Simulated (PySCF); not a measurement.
# Excited-state calculation, with input and output: C₅H₆AuP

System: C₅H₆AuP (Au(phosphinine)H), SMILES [H][Au]<-[p]1ccccc1.
Method: TDDFT CAM-B3LYP/def2-SVPD, vertical, gas phase, core orbitals frozen in the response (PySCF 2.14.0).

The geometry comes from this level: PBE0-D3(BJ)/def2-SVP. It belongs to a series of runs on one base structure; here: anion: H.

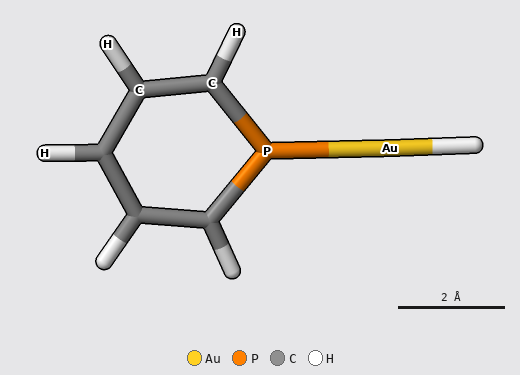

The input geometry (stick view, seen at a tilt). Sticks mark near contacts.

Input:
```
{"job": {"kind": "uv", "xc": "CAM-B3LYP", "basis": "def2-SVPD", "ip": true, "nstates": 10}, "charge": 0, "multiplicity": 1}
Au     1.625373     1.225295    -2.864073
P      0.546782     0.376376    -0.979170
C     -0.828245     1.040772    -0.184736
C     -1.384450     0.480600     0.961002
C     -0.887117    -0.667749     1.580666
C      0.223390    -1.369003     1.106450
C      0.944161    -0.999167    -0.024920
H     -1.271920     1.943150    -0.614542
H     -2.260355     0.967797     1.401627
H     -1.389348    -1.034616     2.478772
H      0.545779    -2.258981     1.655468
H      1.804831    -1.597885    -0.335676
H      2.361748     1.841283    -4.158660
```

The first line tells a small driver script what to run in PySCF; the rest is the geometry in Å.

Hardware: 1 CPU thread, shared host.

Run as:
```bash
OMP_NUM_THREADS=1 python <driver script> task.json out
```

The program's output:
```
coarse grid: 56080 points
cycle   1  E = -669.5782280209  dE = -9.544e+00  |g| = 2.008e+00  |ddm| = 2.223e+01
cycle   2  E = -638.6245959521  dE =  3.095e+01  |g| = 6.037e+00  |ddm| = 1.777e+02
cycle   3  E = -670.1630589782  dE = -3.154e+01  |g| = 1.280e+00  |ddm| = 1.783e+02
cycle   4  E = -670.6632679879  dE = -5.002e-01  |g| = 7.953e-01  |ddm| = 5.509e+00
cycle   5  E = -670.8267349154  dE = -1.635e-01  |g| = 1.973e-01  |ddm| = 4.402e+00
cycle   6  E = -670.8347017821  dE = -7.967e-03  |g| = 1.095e-01  |ddm| = 1.159e+00
cycle   7  E = -670.8377448409  dE = -3.043e-03  |g| = 9.802e-03  |ddm| = 5.376e-01
cycle   8  E = -670.8378087973  dE = -6.396e-05  |g| = 5.285e-03  |ddm| = 1.056e-01
cycle   9  E = -670.8378195700  dE = -1.077e-05  |g| = 2.642e-03  |ddm| = 2.635e-02
cycle  10  E = -670.8378218089  dE = -2.239e-06  |g| = 7.877e-04  |ddm| = 1.068e-02
final grid: 115792 points
cycle  11  E = -670.8378064424  dE = -1.101e-07  |g| = 9.221e-04  |ddm| = 1.258e-02
cycle  12  E = -670.8378063153  dE =  1.270e-07  |g| = 1.243e-03  |ddm| = 6.403e-03
cycle  13  E = -670.8378066835  dE = -3.682e-07  |g| = 5.896e-05  |ddm| = 3.305e-03
cycle  14  E = -670.8378066868  dE = -3.337e-09  |g| = 4.726e-05  |ddm| = 5.976e-04
cycle  15  E = -670.8378066877  dE = -8.745e-10  |g| = 9.241e-06  |ddm| = 2.166e-04
```

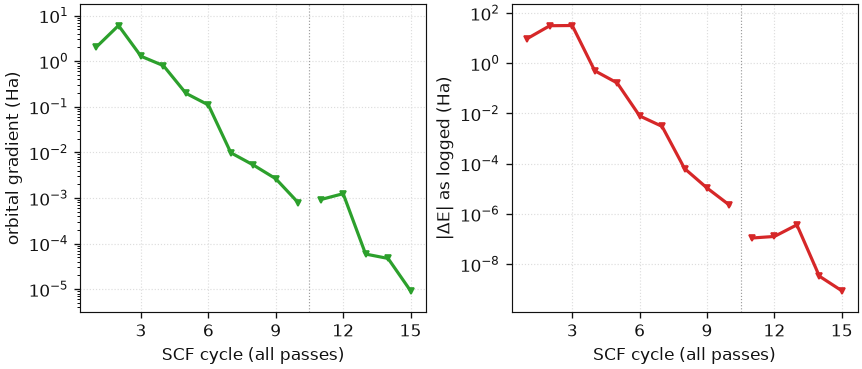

Convergence of the self-consistent field: orbital gradient and size of the energy change against the SCF cycle. The dotted line marks the change from a coarse to the final integration grid. The first 10 cycles use a coarse grid, the final grid takes over at cycle 11, and the field converges after 15 cycles in all.

```
converged SCF energy = -670.8378066877

Static polarisability (au): isotropic 120.267, principal 74.136 112.013 174.652

Singlet excitations
state   eV       nm        f      main configurations
  1   4.2280    293.2   0.02257   H->L 0.96
  2   4.8383    256.3   0.00330   H-1->L+1 0.56, H-5->L 0.21, H-3->L 0.19
  3   4.9382    251.1   0.28371   H-1->L 0.92
  4   5.2563    235.9   0.00222   H-2->L 0.92
  5   5.3070    233.6   0.00441   H-3->L 0.49, H-5->L 0.27, H->L+2 0.16
  6   5.3633    231.2   0.00363   H-4->L 0.90
  7   5.5371    223.9   0.00114   H->L+1 0.97
  8   5.5930    221.7   0.09840   H->L+2 0.72, H-3->L 0.09
  9   5.7422    215.9   0.00014   H-6->L 0.93
 10   6.1030    203.2   0.22930   H-5->L 0.38, H-1->L+1 0.34, H-3->L 0.15

Triplet excitations (Tamm-Dancoff, eV): 3.2035 3.9750 4.1840 4.5165
Vertical ionisation energy (delta-SCF) = 8.8444 eV
Vertical electron affinity (delta-SCF) = 0.6823 eV
```

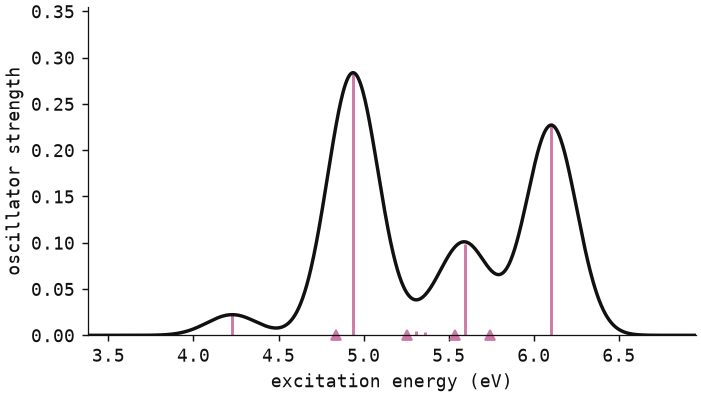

Computed excitations as sticks (degenerate states added up, dark ones marked on the axis), with a Gaussian envelope of 0.35 eV full width at half maximum, scaled to the tallest. Of the 10 states the lowest lies at 4.23 eV (f = 0.023); the strongest line is at 4.94 eV, or 251 nm (f = 0.284).

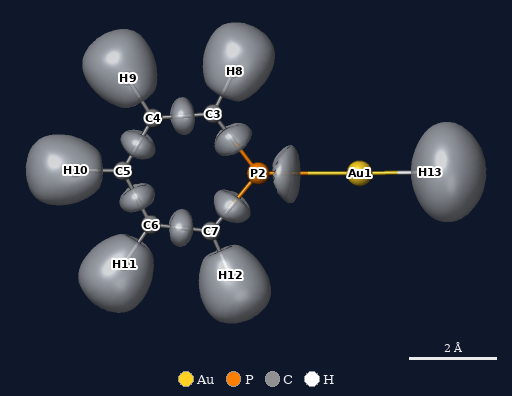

Isosurface of the ELF at 0.8 (grey), seen at a tilt. Core shells and regions of very low density are left out. C–P (1.72 Å): the ELF peaks at about 0.95 between the atoms, as expected for localised, shared-pair bonding.

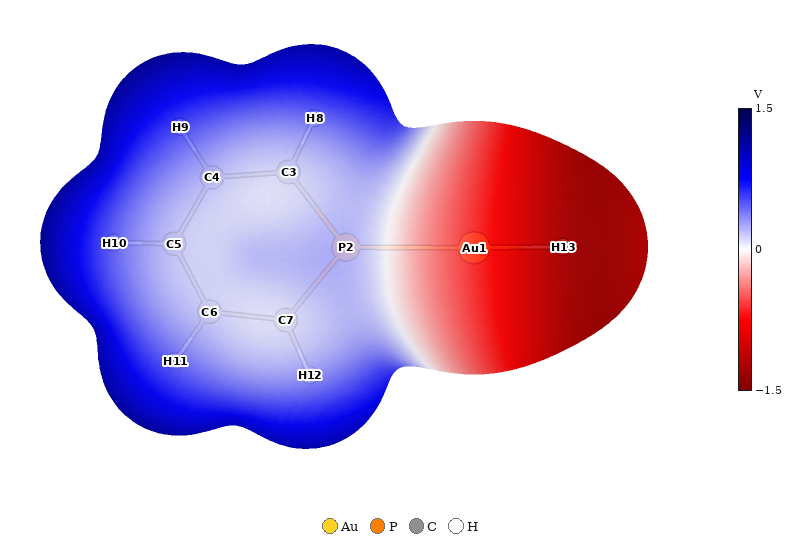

The molecular electrostatic potential painted on the density surface at 0.001 e/bohr³, seen face on; red is negative and blue positive. Its dipole moment is 6.53 D.

Results in brief:

```tsv
quantity	value
outcome	converged
total energy	−670.837807 hartree
HOMO	−8.12 eV
LUMO	−1.26 eV
dipole moment	6.53 D
mean polarisability	120.27 a.u.
vertical ionisation energy	8.84 eV
vertical electron affinity	0.68 eV
lowest singlet excitation	4.23 eV
wall time	3.8 min
peak memory	1.3 GiB
```

Remarks:

Spin–orbit coupling is left out, which matters for the heavy atoms.

Hardware: one thread of Intel Xeon Platinum 8259CL. The machine was shared with other jobs.
